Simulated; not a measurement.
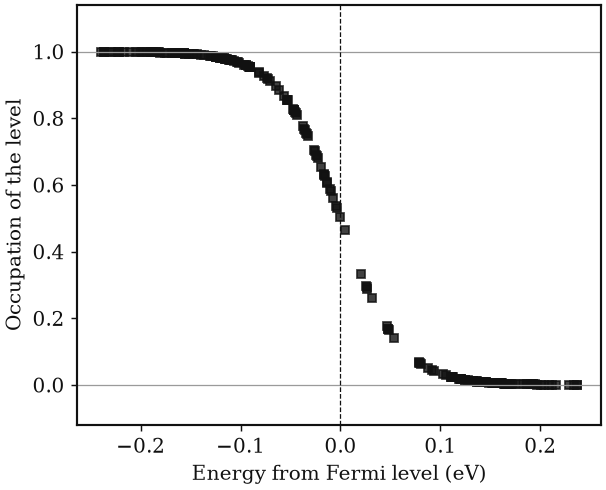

Occupations of the one-electron levels of the k mesh against their energy, from a run on Hf, space group Imma, 2 atoms in the cell, with the program.

**Which smearing scheme was used (Fermi-Dirac, Gaussian, Methfessel-Paxton or cold), and about what width?**

Fermi-Dirac smearing with a width of 0.03 eV. The occupations stay between 0 and 1 and have long exponential tails; the slope at the Fermi level is 1/(4 × width).

Run time: the run behind this (2 atoms in its input) took 2.2 min (wall time) on one thread of Arm Neoverse V2, with a peak memory of 1.1 GiB. The host was shared with other jobs. The program was a development build.
